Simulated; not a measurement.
## Si₂ClO₂: geometry relaxation (part 1 of 2)

- system: Si₂ClO₂ (slab, 5 atoms in the cell)
- method: DFT PBE+D3(BJ), scalar-relativistic, plane waves, PAW, PAW set soft_1, spin-polarised

The input holds or restrains some coordinates. Figures and captions count atoms from 1; the log counts them from 0 in places.

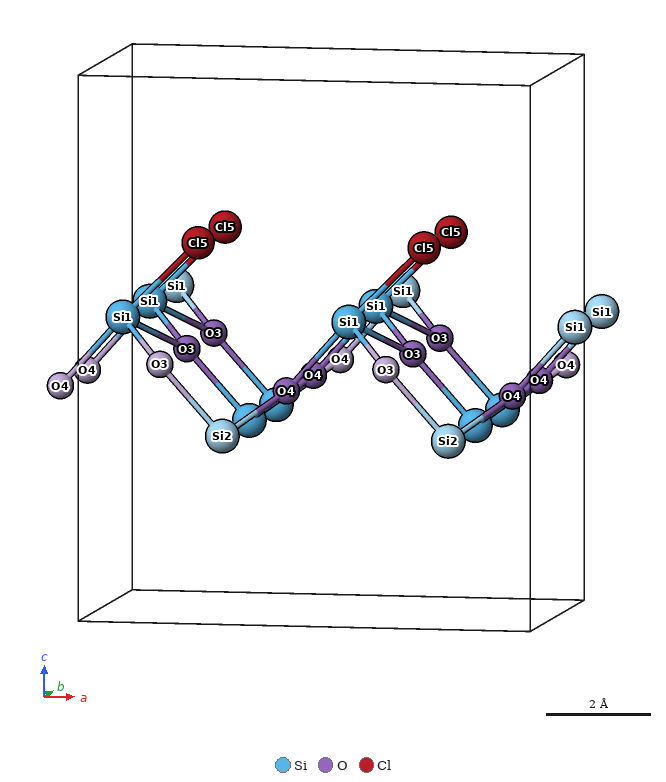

Figure 1. The starting structure (ball-and-stick view of the 2 × 2 repeat of the cell, with the vacuum cut short, seen slightly off an axis; neighbours outside the cell are drawn fainter; atoms are numbered from 1 in the order of the input).

The input
```yaml
crystal:
  lattice:
    - [4.434821869, 0.0, 0.0]
    - [0.0, 2.6747403133, 0.0]
    - [0.0, 0.0, 17.6071914814]
  atoms:
    - { symbol: Si, position: [0.1679831653, 0.25, 0.3468577875] }
    - { symbol: Si, position: [0.6679831653, 0.75, 0.2271799] }
    - { symbol: O, position: [0.3920168347, 0.75, 0.3044830721] }
    - { symbol: O, position: [0.8920168347, 0.25, 0.2695546154] }
    - { symbol: Cl, position: [0.5013164986, 0.25, 0.4303557701], spin: 1.0 }
basis:
  ecutwfc: 420
kpoints:
  mp_grid: { grid: [6, 10, 1] }
hamiltonian:
  xc: pbe
  pseudopotentials: { kind: paw, paw: { folder: soft_1 } }
  dispersion: d3bj
scf:
  occupations: { method: gaussian, width: 0.05 }
output:
  forces: true
  eigenvalues: true
  populations: true
magnetization:
  spin_polarized: true
relax:
  adjacent_minimum: "off"
  f_tol: 0.025
  max_steps: 16
  constraints: [{ sites: [0, 1, 2, 3] }, { sites: [4], fix: xy }]
efield:
  axis: 3
  dipole_correction: true
  ramp_width: 0.04
```

Launched with:
```bash
dft run input.yaml --threads 1 --pin off --max-ram 3072MiB --backend cpu --events-out ev --progress --plain --runs-dir out
```

Log
```
Engine: dft, aarch64-unknown-linux-gnu
Pseudopotentials: kind: paw
Pseudopotential: Si, paw, valence charge 4, recommended cutoff 420 eV (normal), [file]
Pseudopotential: O, paw, valence charge 6, recommended cutoff 420 eV (normal), [file]
Pseudopotential: Cl, paw, valence charge 7, recommended cutoff 420 eV (normal), [file]
Functional definition: PBE
  parameter kappa = 0.804
  parameter beta = 0.06672455060314922
  exchange = pbe_x(kappa = kappa, mu = beta*pi^2/3)
  correlation = pbe_c(beta = beta)
Crystal: 5 atoms, lattice volume = 208.856 Å³
Basis set: ecut = 420 eV, 4149 PW (Γ), exchange–correlation on 60×36×240 points (8 copies of the dense FFT grid, shifted against one another)
Bands: 19, of which v1, the nominal top of the filled ones, is band 14 counted from 1 (13 counted from 0)
Symmetry: 2 space group operations
k-points: 24 of 60 (time reversal used)
Non-local potential: Si, projectors of the file, l = 0: 2, l = 1: 2, l = 2: 1
Non-local potential: O, projectors of the file, l = 0: 2, l = 1: 2, l = 2: 1
Non-local potential: Cl, projectors of the file, l = 0: 2, l = 1: 2, l = 2: 1
PAW form: soft (Blöchl's): semilocal exchange-correlation on the pseudo side does not see the compensation charge
PAW one-centre angular grid: Si, 110 points (default); XC on 64 Gauss nodes
PAW one-centre angular grid: O, 110 points (default); XC on 64 Gauss nodes
PAW one-centre angular grid: Cl, 110 points (default); XC on 64 Gauss nodes
Initial density: superposition of atomic densities (neutral atoms: chi_scale 0, normalization atom)
Starting moments: Σ|m| = 1 μB on 1 of 5 sites
Initial wavefunctions: pseudopotential atomic-orbital guess
Functional: x = pbe(κ = 0.804, μ = 0.2195149727645171), c = pbe(β = 0.06672455060314922)
SCF iter   1: F=—  HF=-3489.271302 eV  |F-HF|=—  |Δ(HF+E_count)|=         —  Δρ=3.67e-2 (↑3.50e-2 ↓3.67e-2)  dr2=9.41e0  dr2_m=1.73e-1  M=0.200 μB ∫|m|=0.238 μB  β_m=0.30  ethr=3.10e-3  p=-0.000 e·Å  D=-3.93e-8 V/Å  ΔV_dip=0.00 eV  dr2_dipole=1.81e-2  V_vac-E_F(+/−)=6.31/6.31 eV  ⟨swp⟩=10.7  Hψ=7319  notcnv=0
efield: sawtooth ramp at fractional position 0.8088 (placed from the atoms, in the widest stretch of the axis that holds none; the zero of the levels goes with the place), width 0.0400; the density the first Hamiltonian is built on has a dipole p = -0.000 e·Å; the dipole correction subtracts the counter field D = -3.93e-8 V/Å, which shifts the + side's vacuum level by +0.00 eV against the − side's; the planar-averaged density in the ramp window peaks in size at 9.8e-7 e/Å³
preconditioner: auto → LDOS  [metal: Δε(μ)=0.039 eV  Ē_g=11.971 eV  σ=0.050 eV  W_gap=0.42  n_scr=24 (ndim 8)  ℏωp=12.3 eV  f_vac=0.595  D(μ)=1.44/eV (n_scr^D=6)]
spin=Collinear: LDOS preconditioning applied to the charge; magnetization (m = ρ↑ − ρ↓) channel mixes plain (no charge-response kernel on spin).
SCF iter   2: F=—  HF=-3487.513614 eV  |F-HF|=—  |Δ(HF+E_count)|=    1.76e0  Δρ=2.00e-2 (↑1.84e-2 ↓2.00e-2)  dr2=2.90e0  dr2_m=8.90e-2  M=0.200 μB ∫|m|=0.227 μB  β_m=0.30  ethr=3.10e-3  p=-0.044 e·Å  D=-3.84e-2 V/Å  ΔV_dip=0.68 eV  dr2_dipole=4.99e-4  V_vac-E_F(+/−)=6.09/5.42 eV  ⟨swp⟩=3.0  Hψ=2227  notcnv=0  defer=70  κ⁻¹=1.0e0(r=1)
SCF iter   3: F=—  HF=-3486.914565 eV  |F-HF|=—  |Δ(HF+E_count)|=   5.99e-1  Δρ=9.58e-3 (↑9.58e-3 ↓9.46e-3)  dr2=6.03e-1  dr2_m=7.58e-2  M=0.064 μB ∫|m|=0.103 μB  β_m=0.30  ethr=3.10e-3  p=-0.080 e·Å  D=-6.95e-2 V/Å  ΔV_dip=1.22 eV  dr2_dipole=7.48e-2  V_vac-E_F(+/−)=5.75/4.52 eV  ⟨swp⟩=3.4  Hψ=2289  notcnv=0  defer=70  κ⁻¹=1.7e-2(r=2)
SCF iter   4: F=—  HF=-3486.908238 eV  |F-HF|=—  |Δ(HF+E_count)|=   6.33e-3  Δρ=7.19e-3 (↑7.19e-3 ↓6.89e-3)  dr2=3.57e-1  dr2_m=4.41e-2  M=0.030 μB ∫|m|=0.067 μB  β_m=0.30  ethr=2.23e-3  p=-0.076 e·Å  D=-6.55e-2 V/Å  ΔV_dip=1.15 eV  dr2_dipole=4.70e-2  V_vac-E_F(+/−)=5.70/4.54 eV  ⟨swp⟩=1.6  Hψ=1180  notcnv=0  defer=58  κ⁻¹=9.0e-3(r=3)
SCF iter   5: F=—  HF=-3486.893447 eV  |F-HF|=—  |Δ(HF+E_count)|=   1.48e-2  Δρ=4.14e-3 (↑4.14e-3 ↓3.48e-3)  dr2=7.77e-2  dr2_m=2.37e-2  M=0.012 μB ∫|m|=0.047 μB  β_m=0.30  ethr=1.32e-3  p=-0.068 e·Å  D=-5.86e-2 V/Å  ΔV_dip=1.03 eV  dr2_dipole=1.57e-2  V_vac-E_F(+/−)=5.69/4.65 eV  ⟨swp⟩=4.1  Hψ=1651  notcnv=0  defer=58  κ⁻¹=2.9e-4(r=4)
SCF iter   6: F=—  HF=-3486.896295 eV  |F-HF|=—  |Δ(HF+E_count)|=   2.85e-3  Δρ=3.16e-3 (↑3.16e-3 ↓2.59e-3)  dr2=4.48e-2  dr2_m=1.27e-2  M=0.006 μB ∫|m|=0.035 μB  β_m=0.30  ethr=2.88e-4  p=-0.063 e·Å  D=-5.49e-2 V/Å  ΔV_dip=0.97 eV  dr2_dipole=9.90e-3  V_vac-E_F(+/−)=5.71/4.74 eV  ⟨swp⟩=2.3  Hψ=1433  notcnv=0  defer=58  κ⁻¹=2.6e-4(r=5)
SCF iter   7: F=—  HF=-3486.894449 eV  |F-HF|=—  |Δ(HF+E_count)|=   1.85e-3  Δρ=2.30e-3 (↑2.30e-3 ↓1.80e-3)  dr2=1.44e-2  dr2_m=6.81e-3  M=0.003 μB ∫|m|=0.027 μB  β_m=0.31  ethr=1.66e-4  p=-0.055 e·Å  D=-4.78e-2 V/Å  ΔV_dip=0.84 eV  dr2_dipole=3.54e-3  V_vac-E_F(+/−)=5.72/4.88 eV  ⟨swp⟩=2.7  Hψ=1020  notcnv=0  defer=58
Mixer restart at iter 7: flushing history
spin-set hold released at iteration 7 (site moments contracting): the magnetisation degrees of freedom join the quasi-Newton model from the next iteration; the mixer history was flushed
SCF iter   8: F=—  HF=-3486.895971 eV  |F-HF|=—  |Δ(HF+E_count)|=   1.52e-3  Δρ=1.67e-3 (↑1.67e-3 ↓1.27e-3)  dr2=7.11e-3  dr2_m=3.59e-3  M=0.002 μB ∫|m|=0.020 μB  β_m=0.65  ethr=5.32e-5  p=-0.051 e·Å  D=-4.44e-2 V/Å  ΔV_dip=0.78 eV  dr2_dipole=1.75e-3  V_vac-E_F(+/−)=5.71/4.93 eV  ⟨swp⟩=1.6  Hψ=1000  notcnv=0  defer=58
density mixer auto → msr1: a metal under ldos (density of states about μ 0.70 of a free-electron gas's, 24 screened modes)
SCF iter   9: F=—  HF=-3486.897965 eV  |F-HF|=—  |Δ(HF+E_count)|=   1.99e-3  Δρ=1.92e-4 (↑1.92e-4 ↓1.25e-4)  dr2=2.86e-4  dr2_m=2.32e-5  M=0.000 μB ∫|m|=0.003 μB  β_m=0.66  ethr=2.63e-5  p=-0.044 e·Å  D=-3.82e-2 V/Å  ΔV_dip=0.67 eV  dr2_dipole=5.85e-5  V_vac-E_F(+/−)=5.69/5.01 eV  ⟨swp⟩=3.3  Hψ=1612  notcnv=0  defer=59
SCF iter  10: F=—  HF=-3486.897963 eV  |F-HF|=—  |Δ(HF+E_count)|=   1.66e-6  Δρ=6.98e-5 (↑6.46e-5 ↓6.98e-5)  dr2=5.13e-5  dr2_m=1.94e-6  M=-0.000 μB ∫|m|=0.001 μB  β_m=0.75  ethr=1.06e-6  p=-0.043 e·Å  D=-3.71e-2 V/Å  ΔV_dip=0.65 eV  dr2_dipole=3.20e-6  V_vac-E_F(+/−)=5.68/5.03 eV  ⟨swp⟩=2.6  Hψ=1675  notcnv=0  defer=58
SCF iter  11: F=—  HF=-3486.897966 eV  |F-HF|=—  |Δ(HF+E_count)|=   2.46e-6  Δρ=2.96e-5 (↑2.63e-5 ↓2.96e-5)  dr2=1.01e-5  dr2_m=1.45e-7  M=-0.000 μB ∫|m|=0.000 μB  β_m=0.72  ethr=5.79e-8  p=-0.043 e·Å  D=-3.69e-2 V/Å  ΔV_dip=0.65 eV  dr2_dipole=7.73e-7  V_vac-E_F(+/−)=5.68/5.03 eV  ⟨swp⟩=16.4  Hψ=6468  notcnv=0
SCF iter  12: F=—  HF=-3486.897965 eV  |F-HF|=—  |Δ(HF+E_count)|=   8.82e-7  Δρ=9.40e-6 (↑7.70e-6 ↓9.40e-6)  dr2=7.47e-7  dr2_m=3.23e-8  M=0.000 μB ∫|m|=0.000 μB  β_m=0.75  ethr=3.73e-8  p=-0.042 e·Å  D=-3.67e-2 V/Å  ΔV_dip=0.65 eV  dr2_dipole=4.02e-11  V_vac-E_F(+/−)=5.68/5.03 eV  ⟨swp⟩=9.2  Hψ=4426  notcnv=0
SCF iter  13: F=—  HF=-3486.897965 eV  |F-HF|=—  |Δ(HF+E_count)|=   6.64e-9  Δρ=3.89e-6 (↑3.27e-6 ↓3.89e-6)  dr2=1.81e-7  dr2_m=6.54e-9  M=0.000 μB ∫|m|=0.000 μB  β_m=0.71  ethr=2.77e-9  p=-0.042 e·Å  D=-3.67e-2 V/Å  ΔV_dip=0.65 eV  dr2_dipole=5.40e-9  V_vac-E_F(+/−)=5.68/5.03 eV  ⟨swp⟩=6.3  Hψ=3388  notcnv=0
SCF iter  14: F=-3486.897965 eV  HF=-3486.897965 eV  |F-HF|=4.70e-8  |Δ(HF+E_count)|=   1.78e-7  Δρ=1.23e-6 (↑1.23e-6 ↓1.17e-6)  dr2=1.18e-8  dr2_m=1.04e-9  M=-0.000 μB ∫|m|=0.000 μB  ethr=6.70e-10  p=-0.042 e·Å  D=-3.67e-2 V/Å  ΔV_dip=0.65 eV  dr2_dipole=2.19e-10  V_vac-E_F(+/−)=5.68/5.03 eV  ⟨swp⟩=6.0  Hψ=3128  notcnv=0
WARN: the starting moments were not kept: the SCF closed with an absolute magnetisation of 2.7e-5 μB, where they sum to 1 μB in size (1 site). That is at most 0.1 of that sum. Measured as dr2_m measures the in/out step, that magnetisation stands 1.3e-10 eV from none, at or under the dr2_threshold of 1.6e-5 eV: it is no larger than a step whose dr2_m would equal this threshold. The system may hold no moment; this SCF shows only that its start led to no more than that. To try another start: raise the starting moments (crystal.atoms[].spin, magnetization.per_species, magnetization.initial_magnetization, or on a non-collinear deck that types none of these the spinor_matrix: blocks that start its atoms; where the total moment is fixed, keep their sum and leave initial_magnetization as it is; typed ones take the place of any that the run laid by itself, positive ones on a crystal's lanthanoids without a Hubbard term where scf.initial_density.shell_occupations: [] is typed) or, if the notice of its spin-set hold's release reads "site moments contracting" or "site moments show no strong build", lengthen the hold (scf.mixing.spin_hold: { on: { confirm: 4 } }). Each may lead to a state that holds a moment. A second SCF, from the converged charge density, with the starting moments and any scf.initial_density.shell_occupations laid on it anew, would have followed, and was not run: the deck does not ask for one (magnetization.retry_lost_moments is false, the default). To let it run, set magnetization.retry_lost_moments: true and run the deck again, where that key's refused combinations let it; where memory then withholds it, that run's warning says so.
SCF 1 converged in 14 iterations: F = -3486.897965 eV  dr2 = 1.18e-8
  greatest PAW one-centre occupation: 0.916 electrons in one spin orbital (limit 2), on the Cl atom at site 4 (counted from 0), in its partial waves of l = 0
relax step   1: F+E_penalty+E_count = -3486.89796492 eV  Δ(F+E_penalty+E_count) = +0.000e0 eV  max|allowed force component| = 2.444e0 eV/Å  Δτ_max = 0.0000 Å  (14 SCF iters, dr2 threshold 1.56e-5 eV, accepted)
Initial density: handed on by an earlier stage of this run
Starting moments: Σ|m| = 1 μB on 1 of 5 sites; this step starts from the density that it was given
Initial wavefunctions: those handed on with the density
iter 1 solved again at ethr=4.39e-4 eV; its pass at ethr=3.10e-3 eV (dr2=1.19e-1 eV) is discarded
SCF iter   1: F=—  HF=-3487.185628 eV  |F-HF|=—  |Δ(HF+E_count)|=         —  Δρ=4.61e-3 (↑3.17e-3 ↓4.61e-3)  dr2=1.16e-1  dr2_m=1.52e-2  M=0.010 μB ∫|m|=0.063 μB  β_m=0.30  ethr=4.39e-4  p=-0.042 e·Å  D=-3.67e-2 V/Å  ΔV_dip=0.65 eV  dr2_dipole=1.64e-2  V_vac-E_F(+/−)=5.78/5.14 eV  ⟨swp⟩=1.9  Hψ=4610  notcnv=0  defer=68
efield: sawtooth ramp at fractional position 0.8088 (handed on by an earlier solve), width 0.0400; the density the first Hamiltonian is built on has a dipole p = -0.042 e·Å; the dipole correction subtracts the counter field D = -3.67e-2 V/Å, which shifts the + side's vacuum level by +0.65 eV against the − side's; the planar-averaged density in the ramp window peaks in size at 1.1e-6 e/Å³
preconditioner: auto → Resta (q_TF=auto, 1.940 Å⁻¹)  ε∞=2.3  [insulator: Δε(μ)=0.083 eV  Ē_g=10.733 eV  σ=0.050 eV  W_gap=0.76  n_scr=24 (ndim 8)  ℏωp=12.3 eV  f_vac=0.599  D(μ)=1.37/eV (n_scr^D=6)  ε∞_Penn≈2.3  vacuum switching on, ρ_ref=8.4e-3 e/Å³]
spin=Collinear: Resta preconditioning applied to the charge; magnetization (m = ρ↑ − ρ↓) channel mixes plain (no charge-response kernel on spin).
SCF iter   2: F=—  HF=-3487.176969 eV  |F-HF|=—  |Δ(HF+E_count)|=   8.66e-3  Δρ=3.72e-3 (↑2.84e-3 ↓3.72e-3)  dr2=7.02e-2  dr2_m=8.97e-3  M=0.058 μB ∫|m|=0.081 μB  β_m=0.31  ethr=4.29e-4  p=-0.069 e·Å  D=-5.98e-2 V/Å  ΔV_dip=1.05 eV  dr2_dipole=5.31e-3  V_vac-E_F(+/−)=5.97/4.92 eV  ⟨swp⟩=3.0  Hψ=1383  notcnv=0  defer=68
preconditioner: auto → LDOS  [metal: Δε(μ)=0.003 eV  Ē_g=10.721 eV  σ=0.050 eV  W_gap=0.04  n_scr=24 (ndim 8)  ℏωp=12.3 eV  f_vac=0.600  D(μ)=5.70/eV (n_scr^D=30)]
spin=Collinear: LDOS preconditioning applied to the charge; magnetization (m = ρ↑ − ρ↓) channel mixes plain (no charge-response kernel on spin).
density mixer auto → msr1: a metal under ldos (density of states about μ 0.69 of a free-electron gas's, 24 screened modes)
SCF iter   3: F=—  HF=-3487.176163 eV  |F-HF|=—  |Δ(HF+E_count)|=   8.06e-4  Δρ=2.37e-3 (↑1.86e-3 ↓2.37e-3)  dr2=1.23e-2  dr2_m=5.39e-3  M=0.060 μB ∫|m|=0.079 μB  β_m=0.48  ethr=2.60e-4  p=-0.065 e·Å  D=-5.67e-2 V/Å  ΔV_dip=1.00 eV  dr2_dipole=2.30e-4  V_vac-E_F(+/−)=5.98/4.98 eV  ⟨swp⟩=2.0  Hψ=1334  notcnv=0  defer=65
SCF iter   4: F=—  HF=-3487.182204 eV  |F-HF|=—  |Δ(HF+E_count)|=   6.04e-3  Δρ=1.46e-3 (↑7.68e-4 ↓1.46e-3)  dr2=1.14e-2  dr2_m=1.40e-3  M=0.102 μB ∫|m|=0.106 μB  β_m=0.60  ethr=4.56e-5  p=-0.068 e·Å  D=-5.89e-2 V/Å  ΔV_dip=1.04 eV  dr2_dipole=1.10e-3  V_vac-E_F(+/−)=6.01/4.97 eV  ⟨swp⟩=2.1  Hψ=1484  notcnv=0  defer=65
SCF iter   5: F=—  HF=-3487.182631 eV  |F-HF|=—  |Δ(HF+E_count)|=   4.27e-4  Δρ=3.51e-4 (↑3.51e-4 ↓1.64e-4)  dr2=8.55e-4  dr2_m=4.33e-5  M=0.095 μB ∫|m|=0.098 μB  β_m=0.61  ethr=4.21e-5  p=-0.065 e·Å  D=-5.64e-2 V/Å  ΔV_dip=0.99 eV  dr2_dipole=2.88e-5  V_vac-E_F(+/−)=5.99/5.00 eV  ⟨swp⟩=1.9  Hψ=1064  notcnv=0  defer=65
SCF iter   6: F=—  HF=-3487.182695 eV  |F-HF|=—  |Δ(HF+E_count)|=   6.32e-5  Δρ=2.29e-4 (↑2.29e-4 ↓1.43e-4)  dr2=1.26e-4  dr2_m=5.42e-5  M=0.087 μB ∫|m|=0.090 μB  β_m=0.80  ethr=3.17e-6  p=-0.065 e·Å  D=-5.63e-2 V/Å  ΔV_dip=0.99 eV  dr2_dipole=2.43e-6  V_vac-E_F(+/−)=6.00/5.01 eV  ⟨swp⟩=2.0  Hψ=1142  notcnv=0  defer=65
SCF iter   7: F=—  HF=-3487.182821 eV  |F-HF|=—  |Δ(HF+E_count)|=   1.26e-4  Δρ=2.16e-4 (↑1.16e-4 ↓2.16e-4)  dr2=4.22e-4  dr2_m=1.43e-5  M=0.072 μB ∫|m|=0.075 μB  β_m=0.72  ethr=4.65e-7  p=-0.067 e·Å  D=-5.78e-2 V/Å  ΔV_dip=1.02 eV  dr2_dipole=2.72e-5  V_vac-E_F(+/−)=6.02/5.00 eV  ⟨swp⟩=2.7  Hψ=1693  notcnv=0  defer=65  recentre
iter 8 did not close the SCF: its close was put off for a magnetic moment that had not settled (scf_convergence_deferred on its scf_iter line)
SCF iter   8: F=-3487.182752 eV  HF=-3487.182788 eV  |F-HF|=3.65e-5  |Δ(HF+E_count)|=   3.30e-5  Δρ=7.92e-5 (↑2.87e-5 ↓7.92e-5)  dr2=3.81e-5  dr2_m=3.41e-6  M=0.078 μB ∫|m|=0.080 μB  β_m=0.79  ethr=3.70e-7  p=-0.066 e·Å  D=-5.73e-2 V/Å  ΔV_dip=1.01 eV  dr2_dipole=6.85e-6  V_vac-E_F(+/−)=6.01/5.01 eV  ⟨swp⟩=14.7  Hψ=5618  notcnv=0
SCF iter   9: F=-3487.182786 eV  HF=-3487.182787 eV  |F-HF|=4.81e-7  |Δ(HF+E_count)|=   1.11e-6  Δρ=8.68e-6 (↑8.68e-6 ↓6.25e-6)  dr2=7.52e-7  dr2_m=2.23e-8  M=0.079 μB ∫|m|=0.081 μB  ethr=1.41e-7  p=-0.066 e·Å  D=-5.76e-2 V/Å  ΔV_dip=1.01 eV  dr2_dipole=1.00e-7  V_vac-E_F(+/−)=6.02/5.00 eV  ⟨swp⟩=7.4  Hψ=3930  notcnv=0
the starting moments were not kept: the SCF closed with an absolute magnetisation of 8.0e-2 μB, where they sum to 1 μB in size (1 site). That is at most 0.1 of that sum.
SCF 2 converged in 9 iterations: F = -3487.182786 eV  dr2 = 7.52e-7
relax step   2: F+E_penalty+E_count = -3487.18278650 eV  Δ(F+E_penalty+E_count) = -2.848e-1 eV  max|allowed force component| = 6.859e-1 eV/Å  Δτ_max = 0.1980 Å  (9 SCF iters, dr2 threshold 1.00e-4 eV, accepted)
[... from here on the SCF iterations and repeated set-up lines of each step are left out, up to the last step ...]
SCF 3 converged in 11 iterations: F = -3487.227806 eV  dr2 = 3.20e-8
relax step   3: F+E_penalty+E_count = -3487.22780604 eV  Δ(F+E_penalty+E_count) = -4.502e-2 eV  max|allowed force component| = 3.821e-1 eV/Å  Δτ_max = 0.0846 Å  (11 SCF iters, dr2 threshold 2.94e-5 eV, accepted)
SCF 4 converged in 7 iterations: F = -3487.257656 eV  dr2 = 1.55e-6
relax step   4: F+E_penalty+E_count = -3487.25765566 eV  Δ(F+E_penalty+E_count) = -2.985e-2 eV  max|allowed force component| = 7.231e-2 eV/Å  Δτ_max = 0.1243 Å  (7 SCF iters, dr2 threshold 1.15e-5 eV, accepted)
SCF 5 converged in 8 iterations: F = -3487.257545 eV  dr2 = 1.61e-8
relax step   5: F+E_penalty+E_count = -3487.25754525 eV  Δ(F+E_penalty+E_count) = +1.104e-4 eV  max|allowed force component| = 7.764e-2 eV/Å  Δτ_max = 0.0384 Å  (8 SCF iters, rejected (line search))
SCF 6 converged in 8 iterations: F = -3487.257656 eV  dr2 = 1.51e-8
```

A run of the PBE+D3(BJ) relaxation behind this (5 atoms in its input) took 2.3 min (wall time) on one thread of AMD EPYC 7R43 (Zen 3), with a peak memory of 0.52 GiB. The host was shared, and the program was a development build.
